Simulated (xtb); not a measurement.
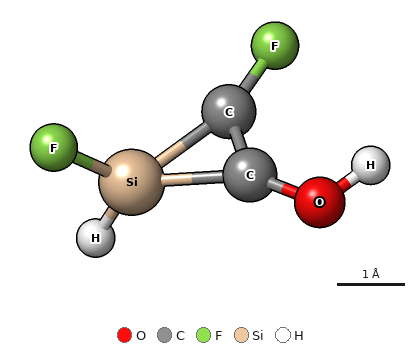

Figure 1. The structure as given in the input (ball-and-stick view, seen at a tilt). Bond lengths as drawn: C–C 1.35 Å, C–F 1.36 Å, C–O 1.34 Å, C–Si 1.85 to 1.87 Å, F–Si 1.61 Å, H–O 0.97 Å and H–Si 1.22 Å.

## Run report: C2H2F2OSi, geometry relaxation (part 1 of 3)

C2H2F2OSi, SMILES OC1=C(F)[SiH]1F, computed with GFN-FF (xtb 6.7.1).

### Input file (coord)
```
$coord angs
     1.0737200    -0.1689930     1.5860260  O
     0.2578850    -0.1798520     0.5274000  C
     0.3331900    -0.2342640    -0.8198650  C
     1.3590970    -0.3170620    -1.7032850  F
    -1.4319090    -0.1758960    -0.2790740  Si
    -2.2688850     1.1921420    -0.3904530  F
     1.9989320    -0.2022100     1.3005980  H
    -2.2898900    -1.0460030    -0.2872480  H
$end
```

### File input.inp
```
$opt
   maxdispl=0.1
$end
```

Hardware: 1 thread of AMD EPYC (Zen 5), 176 GiB of memory available, shared host.

Launch command:
```bash
xtb coord --gfnff --wbo -I input.inp -o normal --uhf 0 > out.txt 2> xtb.err
```

### What the program printed
```
* xtb version 6.7.1
   ID    Z sym.   atoms
    1    8 O      1
    2    6 C      2, 3
    3    9 F      4, 6
    4   14 Si     5
    5    1 H      7, 8

           -------------------------------------------------
          |                Calculation Setup                |
           -------------------------------------------------

          program call               : xtb coord --gfnff --wbo -I input.inp -o normal --uhf 0
          coordinate file            : coord
          omp threads                :                     1

          ==================== Thresholds ====================
          CN  :   150.00000
          rep :   500.00000
          disp:  2500.00000
          HB1 :   250.00000
          HB2 :   450.00000

          Pauling EN used:
          Z : 1  EN :  2.20
          Z : 6  EN :  2.55
          Z : 8  EN :  3.44
          Z : 9  EN :  3.98
          Z :14  EN :  1.90
          electric field strengths (au): 0.000

           -------------------------------------------------
          |           Force Field Initialization            |
           -------------------------------------------------

          distances ...
          ----------------------------------------
          generating topology and atomic info file ...
          pair mat ...
          computing topology distances matrix with Floyd-Warshall algo ...
          making topology EEQ charges ...
          #fragments for EEQ constrain: 1
          ----------------------------------------
          generating topology and atomic info file ...
          pair mat ...
          computing topology distances matrix with Floyd-Warshall algo ...
          making topology EEQ charges ...
          #fragments for EEQ constrain: 1
          rings ...
          # BATM   22
          # H in HB   2

  atom   neighbors  erfCN metchar sp-hybrid imet pi  qest     coordinates
    1  O       2    1.92   0.00         3    0    1  -0.393    2.029037   -0.319350    2.997155
    2  C       3    2.78   0.00         2    0    1   0.111    0.487332   -0.339871    0.996642
    3  C       3    2.78   0.00         2    0    1   0.098    0.629638   -0.442695   -1.549320
    4  F       1    0.98   0.00         0    0    1  -0.216    2.568321   -0.599160   -3.218742
    5  Si      4    3.49   0.01         3    0    0   0.318   -2.705916   -0.332395   -0.527373
    6  F       1    0.98   0.00         0    0    0  -0.256   -4.287571    2.252822   -0.737849
    7  H       1    0.97   0.01         0    0    0   0.281    3.777434   -0.382122    2.457774
    8  H       1    0.98   0.00         0    0    0   0.057   -4.327265   -1.976659   -0.542820

          #atoms :   8
          #bonds :   8
          #angl  :   13
          #tors  :   17
          #nmol  :   1
          #optfrag :   1
           -------------------------------------------------
          |                   G F N - F F                   |
          |          A general generic force-field          |
          |                  Version 1.0.3                  |
           -------------------------------------------------
          Number of HB bonds (bound hydrogen)     54
          Number of HB bonds (unbound hydrogen)   18
          Number of XB bonds                      0

 E+G (total)                   0 d,  0 h,  0 min,  0.000 sec
 distance/D3 list               ...        0 min,  0.000 sec (  1.018%)
 non bonded repulsion           ...        0 min,  0.000 sec ( 12.643%)
 dCN                            ...        0 min,  0.000 sec (  3.365%)
 EEQ energy and q               ...        0 min,  0.000 sec (  6.452%)
 D3                             ...        0 min,  0.000 sec ( 11.650%)
 EEQ gradient                   ...        0 min,  0.000 sec (  3.154%)
 bonds                          ...        0 min,  0.000 sec (  9.539%)
 bend and torsion               ...        0 min,  0.000 sec ( 15.394%)
 bonded ATM                     ...        0 min,  0.000 sec (  4.946%)
 HB/XB (incl list setup)        ...        0 min,  0.000 sec ( 23.595%)

         :::::::::::::::::::::::::::::::::::::::::::::::::::::
         ::                     SUMMARY                     ::
         :::::::::::::::::::::::::::::::::::::::::::::::::::::
         :: total energy              -1.156133254434 Eh    ::
         :: gradient norm              0.175330653306 Eh/a0 ::
         ::.................................................::
         :: bond energy               -1.199261622976 Eh    ::
         :: angle energy               0.070011749177 Eh    ::
         :: torsion energy             0.001947860470 Eh    ::
         :: repulsion energy           0.073897938740 Eh    ::
         :: electrostat energy        -0.099763232816 Eh    ::
         :: dispersion energy         -0.003160256458 Eh    ::
         :: HB energy                 -0.000000200343 Eh    ::
         :: XB energy                  0.000000000000 Eh    ::
         :: bonded atm energy          0.000194509771 Eh    ::
         :: external energy            0.000000000000 Eh    ::
         :: add. restraining           0.000000000000 Eh    ::
         :: total charge               0.000000000000 e     ::
         :::::::::::::::::::::::::::::::::::::::::::::::::::::

      -----------------------------------------------------------
     |                   =====================                   |
     |                        A N C O P T                        |
     |                   =====================                   |
     |               Approximate Normal Coordinate               |
     |                Rational Function Optimizer                |
      -----------------------------------------------------------
      -----------------------------------------------------------
     |                   =====================                   |
     |                        A N C O P T                        |
     |                   =====================                   |
     |               Approximate Normal Coordinate               |
     |                Rational Function Optimizer                |
      -----------------------------------------------------------

          ...................................................
          :                      SETUP                      :
          :.................................................:
          :   optimization level            normal          :
          :   max. optcycles                   200          :
          :   ANC micro-cycles                  20          :
          :   degrees of freedom                18          :
          :.................................................:
          :   RF solver                   davidson          :
          :   write xtbopt.log                true          :
          :   linear?                        false          :
          :   energy convergence         0.5000000E-05 Eh   :
          :   grad. convergence          0.1000000E-02 Eh/α :
          :   maxmium RF displ.          0.1000000          :
          :   Hlow (freq-cutoff)         0.1000000E-01      :
          :   Hmax (freq-cutoff)         5.0000000          :
          :   S6 in model hess.         20.0000000          :
          ...................................................

generating ANC from exact Hessian ...
Using GFN-FF Lindh-Hessian
 Shifting diagonal of input Hessian by    0.0000000000000000
 Lowest  eigenvalues of input Hessian
    0.000000    0.000000    0.000000    0.000000    0.000000    0.000000
    0.018054    0.033002    0.049936    0.089409    0.178535    0.218539
    0.374922    0.480328    0.565286    0.885833    1.211256    1.556565
 Highest eigenvalues
    1.644103    2.127142    2.302211    2.629153    4.399601    7.962837

........................................................................
.............................. CYCLE    1 ..............................
........................................................................
     iter. time                 ...        0 min,  0.000 sec
 * total energy  :    -1.1561333 Eh     change        0.0000000E+00 Eh
   gradient norm :     0.1753307 Eh/α   predicted     0.0000000E+00 (   0.00%)
   displ. norm   :     0.1758874 α      lambda       -0.2375578E-01
   maximum displ.:     0.0973158 α      in ANC's #9, #8, #12, ...

........................................................................
.............................. CYCLE    2 ..............................
........................................................................
     iter. time                 ...        0 min,  0.000 sec
 * total energy  :    -1.1747253 Eh     change       -0.1859204E-01 Eh
   gradient norm :     0.1002079 Eh/α   predicted    -0.1224535E-01 ( -34.14%)
   displ. norm   :     0.2120083 α      lambda       -0.1920535E-01
   maximum displ.:     0.1000000 α      in ANC's #8, #9, #12, ...

........................................................................
.............................. CYCLE    3 ..............................
........................................................................
     iter. time                 ...        0 min,  0.000 sec
 * total energy  :    -1.1858457 Eh     change       -0.1112045E-01 Eh
   gradient norm :     0.0368646 Eh/α   predicted    -0.9471949E-02 ( -14.82%)
   displ. norm   :     0.1366178 α      lambda       -0.3949188E-02
   maximum displ.:     0.0853732 α      in ANC's #9, #8, #4, ...

........................................................................
.............................. CYCLE    4 ..............................
........................................................................
     iter. time                 ...        0 min,  0.000 sec
 * total energy  :    -1.1884705 Eh     change       -0.2624775E-02 Eh
   gradient norm :     0.0209499 Eh/α   predicted    -0.2011449E-02 ( -23.37%)
   displ. norm   :     0.1203517 α      lambda       -0.1383218E-02
   maximum displ.:     0.0618560 α      in ANC's #9, #3, #4, ...

........................................................................
.............................. CYCLE    5 ..............................
........................................................................
     iter. time                 ...        0 min,  0.000 sec
 * total energy  :    -1.1894687 Eh     change       -0.9981659E-03 Eh
   gradient norm :     0.0195427 Eh/α   predicted    -0.7016262E-03 ( -29.71%)
   displ. norm   :     0.1714272 α      lambda       -0.1249635E-02
   maximum displ.:     0.0830560 α      in ANC's #3, #4, #1, ...

........................................................................
.............................. CYCLE    6 ..............................
........................................................................
     iter. time                 ...        0 min,  0.000 sec
 * total energy  :    -1.1904001 Eh     change       -0.9313655E-03 Eh
   gradient norm :     0.0226726 Eh/α   predicted    -0.6431831E-03 ( -30.94%)
   displ. norm   :     0.2171349 α      lambda       -0.1456980E-02
   maximum displ.:     0.1000000 α      in ANC's #3, #4, #5, ...

........................................................................
.............................. CYCLE    7 ..............................
........................................................................
     iter. time                 ...        0 min,  0.000 sec
 * total energy  :    -1.1914159 Eh     change       -0.1015831E-02 Eh
   gradient norm :     0.0280756 Eh/α   predicted    -0.7512717E-03 ( -26.04%)
   displ. norm   :     0.1961876 α      lambda       -0.1566499E-02
   maximum displ.:     0.1000000 α      in ANC's #4, #3, #5, ...

........................................................................
.............................. CYCLE    8 ..............................
........................................................................
     iter. time                 ...        0 min,  0.000 sec
 * total energy  :    -1.1926756 Eh     change       -0.1259685E-02 Eh
   gradient norm :     0.0303911 Eh/α   predicted    -0.8133478E-03 ( -35.43%)
   displ. norm   :     0.2570366 α      lambda       -0.3183018E-02
   maximum displ.:     0.1000000 α      in ANC's #3, #4, #5, ...

........................................................................
.............................. CYCLE    9 ..............................
........................................................................
     iter. time                 ...        0 min,  0.000 sec
 * total energy  :    -1.1945794 Eh     change       -0.1903877E-02 Eh
   gradient norm :     0.0248772 Eh/α   predicted    -0.1348133E-02 ( -29.19%)
   displ. norm   :     0.2664025 α      lambda       -0.2799919E-02
   maximum displ.:     0.1000000 α      in ANC's #3, #4, #5, ...
```

Cost: the xtb run behind this (8 atoms in its input) needed 0.03 s (wall time) on one thread of AMD EPYC 9R45 (Zen 5). The machine was shared, so the time is rough.
